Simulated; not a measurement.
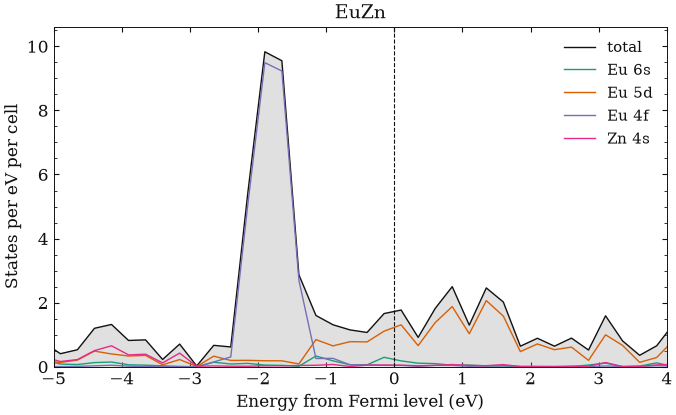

Density of states of EuZn, space group Fm-3m, 2 atoms in the cell, a structure borrowed from another compound. DFT with r2SCAN, PAW plane waves, spin-orbit coupling, Ueff = 4.86 eV on Eu f, 5×5×5 k mesh, 500 eV cutoff, Fermi-Dirac smearing of 0.062 eV. Energies are counted from the Fermi level. The partial curves are projected on Löwdin-orthogonalised atomic shells.

It is a metal. The density of states at the Fermi level is about 1.7 per eV and cell (mean within 0.25 eV), or 0.86 per atom. By projected weight, the states within 0.3 eV of the Fermi level are Eu 5d (75 %) and Eu 6s (15 %). The tallest peak in the window is at −1.9 eV; by projected weight it is Eu 4f almost alone.

The run is magnetic, with a net spin moment of 7.9 μB a cell, so time reversal doesn't pair the spinor levels. The structure was built from a prototype or by substitution, so it need not be a known phase. The cell is at 12 GPa in this functional.

Time and hardware: the run behind this (2 atoms in its input) took 92 s of wall time on 2 threads (processor not recorded). The program was a development build.
